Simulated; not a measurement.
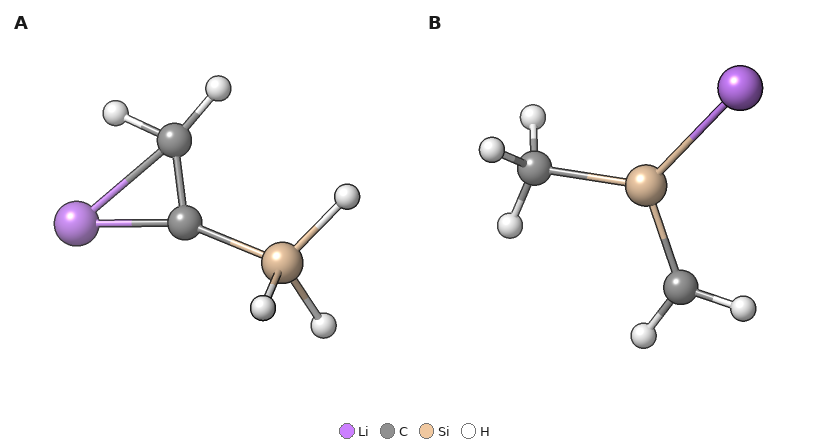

2 stationary structures of one formula. Geometries: PBE0-D4/def2-TZVP. Electronic energies: RHF-CCSD(T) (frozen core)/def2-TZVPP, without zero-point energy. No frequency run is at hand to confirm each as a minimum. Each is one conformer, not always the lowest.

Which structure is the most stable?

B is lowest; A lies 7.4 kcal/mol above it.

Give E(B) − E(A) in kcal/mol at these levels too: PBE0-D4/def2-TZVP; RHF-CCSD(T) (frozen core)/def2-TZVPP; PBE0-D4/def2-TZVPP; r2SCAN-D4/def2-TZVPP; ωB97M-V/def2-TZVPP; B3LYP-D4/def2-TZVPP; PBE-D4/def2-TZVPP.

| level | E(B) − E(A) (kcal/mol) |
| --- | --- |
| PBE0-D4/def2-TZVP | −8.8 |
| RHF-CCSD(T) (frozen core)/def2-TZVPP | −7.4 |
| PBE0-D4/def2-TZVPP | −9.0 |
| r2SCAN-D4/def2-TZVPP | −7.7 |
| ωB97M-V/def2-TZVPP | −5.5 |
| B3LYP-D4/def2-TZVPP | −5.8 |
| PBE-D4/def2-TZVPP | −10.1 |

Cost: 14 timed runs behind this (inputs of 9 atoms) took 2.1 to 46 s of wall time each (median 4.4 s), on 2 threads of Arm Neoverse V1 or Arm Neoverse V2. The hosts were shared, and the program was a development build.
